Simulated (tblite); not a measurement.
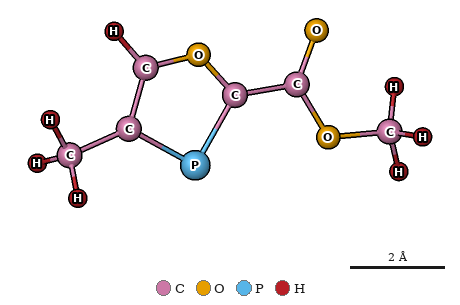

This is the input geometry for a relaxation of C$_{6}$H$_{7}$O$_{3}$P. The picture is a ball-and-stick view, seen at a tilt.

Level of theory: tblite, GFN2-xTB geometry optimisation, gas phase.

```xyz
17

C     3.8280   -0.1504   -0.7561
O     2.3909   -0.1299   -0.6276
C     1.7957    0.0886    0.6162
O     2.4134    0.3053    1.6647
C     0.3249    0.0820    0.6450
O    -0.4100    0.2664    1.6420
C    -1.6765    0.2479    1.5829
C    -2.2398    0.0141    0.3705
C    -3.6982   -0.0652    0.0588
P    -0.7934   -0.1743   -0.6667
H     4.1127   -1.2174   -0.6119
H     4.2960    0.5208   -0.0187
H     4.1250    0.0965   -1.7905
H    -2.3125    0.4072    2.4797
H    -4.0082    0.9267   -0.3584
H    -4.2191   -0.2904    1.0308
H    -3.9359   -0.9159   -0.6210
```

Question: What does the optimiser find from here?

Answer: After 48 geometry steps the energy has fallen by 120.3 kJ/mol. H13 moves most after the best rigid fit: 0.39 Å. Largest moves by element: H 0.39 Å, C 0.26 Å, O 0.25 Å, P 0.12 Å. Near-neighbour distances that change, for instance: C5–O6 1.252 → 1.344 Å, O6–C7 1.268 → 1.328 Å, O2–C3 1.396 → 1.350 Å, C9–H16 1.126 → 1.088 Å. Bond angles that change, for instance: C5–O6–C7 123.2° → 110.7°, O6–C5–P10 104.1° → 115.9°, C7–C8–P10 101.6° → 110.0°.

History of the run:

```json
{"step": "0", "E − E(0), kJ/mol": "0.00"}
{"step": "1", "E − E(0), kJ/mol": "-75.01"}
{"step": "2", "E − E(0), kJ/mol": "-86.33"}
{"step": "3", "E − E(0), kJ/mol": "-95.54"}
{"step": "4", "E − E(0), kJ/mol": "-100.47"}
{"step": "5", "E − E(0), kJ/mol": "-104.30"}
{"step": "6", "E − E(0), kJ/mol": "-106.80"}
{"step": "7", "E − E(0), kJ/mol": "-109.15"}
{"step": "8", "E − E(0), kJ/mol": "-111.44"}
{"step": "9", "E − E(0), kJ/mol": "-113.15"}
{"step": "10", "E − E(0), kJ/mol": "-114.29"}
{"step": "12", "E − E(0), kJ/mol": "-115.75"}
{"step": "14", "E − E(0), kJ/mol": "-116.61"}
{"step": "16", "E − E(0), kJ/mol": "-117.10"}
{"step": "18", "E − E(0), kJ/mol": "-117.46"}
{"step": "20", "E − E(0), kJ/mol": "-117.74"}
{"step": "22", "E − E(0), kJ/mol": "-118.01"}
{"step": "24", "E − E(0), kJ/mol": "-118.22"}
{"step": "26", "E − E(0), kJ/mol": "-118.43"}
{"step": "28", "E − E(0), kJ/mol": "-118.83"}
{"step": "30", "E − E(0), kJ/mol": "-119.40"}
{"step": "32", "E − E(0), kJ/mol": "-119.78"}
{"step": "34", "E − E(0), kJ/mol": "-119.94"}
{"step": "36", "E − E(0), kJ/mol": "-120.04"}
{"step": "38", "E − E(0), kJ/mol": "-120.13"}
{"step": "40", "E − E(0), kJ/mol": "-120.21"}
{"step": "42", "E − E(0), kJ/mol": "-120.27"}
{"step": "44", "E − E(0), kJ/mol": "-120.31"}
{"step": "46", "E − E(0), kJ/mol": "-120.33"}
{"step": "48", "E − E(0), kJ/mol": "-120.33"}
```

The structure at the end:

```xyz
17

C     3.5756   -0.1778   -0.7822
O     2.1751   -0.1293   -0.5596
C     1.7694    0.0975    0.7079
O     2.5106    0.2727    1.6405
C     0.3126    0.0963    0.7253
O    -0.3468    0.3085    1.8765
C    -1.6598    0.2561    1.6812
C    -2.0754    0.0067    0.4075
C    -3.5030   -0.0810   -0.0185
P    -0.6699   -0.1812   -0.6661
H     3.9460   -1.1906   -0.6074
H     4.0865    0.5111   -0.1061
H     3.7377    0.1066   -1.8195
H    -2.2686    0.4126    2.5555
H    -3.8098    0.8460   -0.5024
H    -4.1494   -0.2517    0.8396
H    -3.6377   -0.8906   -0.7326
```

The end point in the same view:

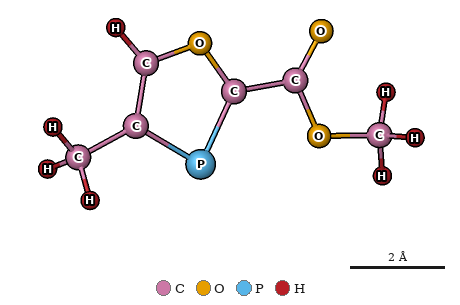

The GFN2-xTB geometry optimisation behind this (17 atoms in its input) needed 1.2 s (wall time) on one thread of AMD EPYC, with a peak memory of 0.18 GiB. The host was shared with other jobs.
